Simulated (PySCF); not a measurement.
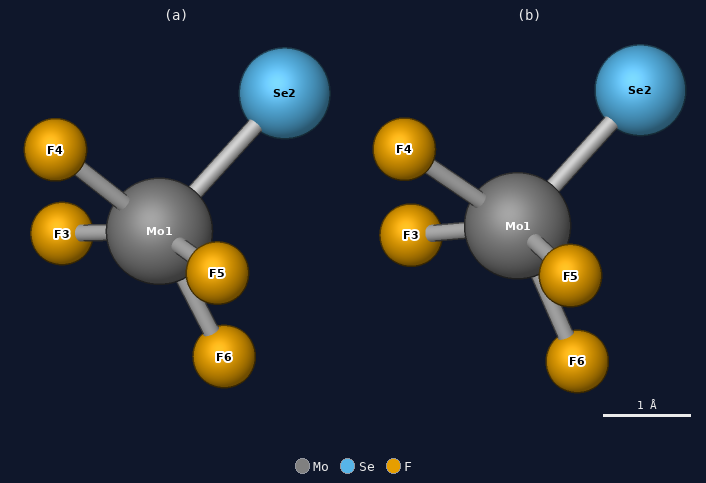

The structure of MoSeF₄ before (left) and after (right) a relaxation, at one scale.

A ball-and-stick model, seen from a free direction.

The start comes from GFN2-xTB.

Theory: PBE0-D3(BJ)/def2-SVP geometry optimisation, gas phase (PySCF). 

Describe what moved and what it gained.

The energy falls by 0.558 eV in 11 geometry steps. The largest force component goes from 5.2 to 0.0096 eV/Å. The atom that moves furthest after the best rigid fit is Mo1 (0.090 Å). Largest moves by element: Mo 0.090 Å, F 0.059 Å, Se 0.049 Å. Some distances before and after: Mo1–F3 1.761 → 1.835 Å, Mo1–Se2 2.241 → 2.200 Å. Among the angles between lasting bonds that change: F3–Mo1–F5 156.7° → 149.7°, Se2–Mo1–F3 101.7° → 105.2°.

Timing: the PBE0-D3(BJ)/def2-SVP geometry optimisation behind this (6 atoms in its input) took 66 s on one thread (processor not recorded).
